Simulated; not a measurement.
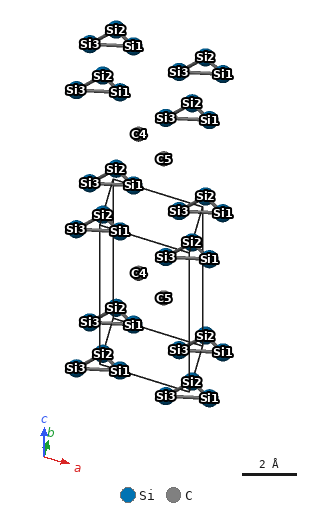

A crystal of Si$_{3}$C$_{2}$ (a generated structure, set up in P-62m) (coarse preliminary run), before the relaxation. A ball-and-stick model of the cell of the calculation, repeated 1 × 1 × 2 with one cell outlined, seen from a free direction.

All numbers below come from an electronic-structure code, DFT PBE, scalar-relativistic, plane waves, PAW.

Input file:
```yaml
crystal:
  lattice:
    - [4.14517211, 0.0, 0.0]
    - [-2.07258605, 3.58982435, 0.0]
    - [0.0, 0.0, 5.67014182]
  atoms:
    - { symbol: Si, position: [0.22739241, 0.0, 0.0] }
    - { symbol: Si, position: [0.0, 0.22739241, 0.0] }
    - { symbol: Si, position: [0.77260759, 0.77260759, 0.0] }
    - { symbol: C, position: [0.33333333, 0.66666667, 0.5] }
    - { symbol: C, position: [0.66666667, 0.33333333, 0.5] }
basis:
  ecutwfc: 420
kpoints:
  mp_grid: { grid: [6, 6, 4] }
hamiltonian:
  xc: pbe
scf:
  occupations: { method: gaussian, width: 0.1 }
  lower_state_search: "off"
output:
  forces: true
  stress: true
  eigenvalues: true
relax:
  adjacent_minimum: "off"
  f_tol: 0.04
  max_steps: 70
  cell: { stress_tol: 0.4 }
```

Command:
```bash
dft run input.yaml --threads 1 --pin off --max-ram 2560MiB --backend cpu --events-out ev --progress --plain --runs-dir out
```

What does the optimiser find from here?

Answer. The largest moves relative to the cell, 0.63 Å, are those of Si1, Si2 and Si3. Si3 goes along [−1 −1 0]. C stays in place. The volume changes by −35.8 %, with a = b 4.145 → 4.756 Å (+14.7 %), c 5.670 → 2.764 Å (−51.3 %). Near-neighbour distances that change, for instance: Si1–Si1 5.670 → 2.764 Å, Si1–Si2 1.633 → 2.958 Å, Si1–C4 3.278 → 2.060 Å, Si1–Si2 (another image) 2.851 → 2.647 Å. New near contacts form: Si1–C4 (3.28 → 2.06 Å), Si1–C5 (3.28 → 2.06 Å), Si2–C4 (3.28 → 2.06 Å), Si2–C5 (3.28 → 2.06 Å). Near contacts open: Si1–Si2 (1.63 → 2.96 Å), Si1–Si3 (1.63 → 2.96 Å), Si2–Si3 (1.63 → 2.96 Å). The space group stays P-62m (No. 189). Over 17 accepted moves (19 points after the start) the energy falls by 4999 meV per atom. Largest force component: 43 eV/Å at the start, 0.0093 eV/Å at the end. The pressure goes from 59.54 to −0.06 GPa. The SCF was repeated twice at an unchanged geometry on a basis and grid sized afresh for the cell, which shifted the energy by 8.7 meV per atom at most.

Final geometry:

```xyz
5
Lattice="4.7565 0.0000 0.0000 -2.3782 4.1192 0.0000 0.0000 0.0000 2.7635" Properties=species:S:1:pos:R:3 pbc="T T T"
Si    1.7077    0.0000    0.0000
Si   -0.8538    1.4789    0.0000
Si    1.5244    2.6404    0.0000
C     0.0000    2.7462    1.3818
C     2.3782    1.3731    1.3818
```

The end point in the same view:

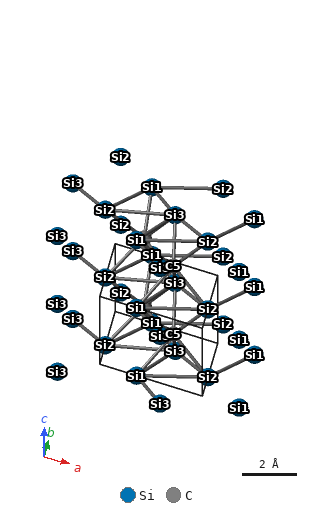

Timing: the PBE cell relaxation behind this (5 atoms in its input) took 1.7 min (wall time) on one thread of Arm Neoverse N1, with a peak memory of 0.38 GiB. The host was shared, so the time is rough. The program was a development build.
